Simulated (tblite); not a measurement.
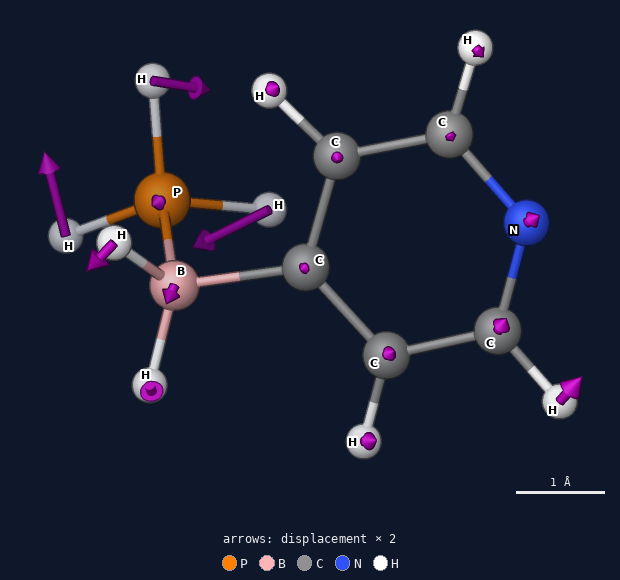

A relaxation of C₅H₉BNP. The starting structure is drawn; purple arrows show the displacements, 2 times their true length. The two geometries are superimposed by the best rigid fit.

Style: ball-and-stick. Shown at a tilt.

All numbers below come from GFN2-xTB geometry optimisation, gas phase in tblite 0.8.0. 

What happened in the run?

An H atom moves most after the best rigid fit: 0.58 Å. By element the largest moves are H 0.58 Å, B 0.13 Å, C 0.12 Å, N 0.11 Å, P 0.10 Å. Some distances before and after: H–P 1.430 → 1.382 Å, B–C 1.587 → 1.614 Å, C–N 1.349 → 1.323 Å, H–P 1.411 → 1.387 Å. Bond angles that change, for instance: H–P–H 113.2° → 97.4°, H–P–H 111.6° → 97.3°, B–P–H 105.7° → 118.4°. Groups turn about B–P by about 25°. The energy falls by 19.2 kcal/mol in 66 geometry steps. The run took 0.43 s on 1 thread of Arm Neoverse V1, on a shared host.
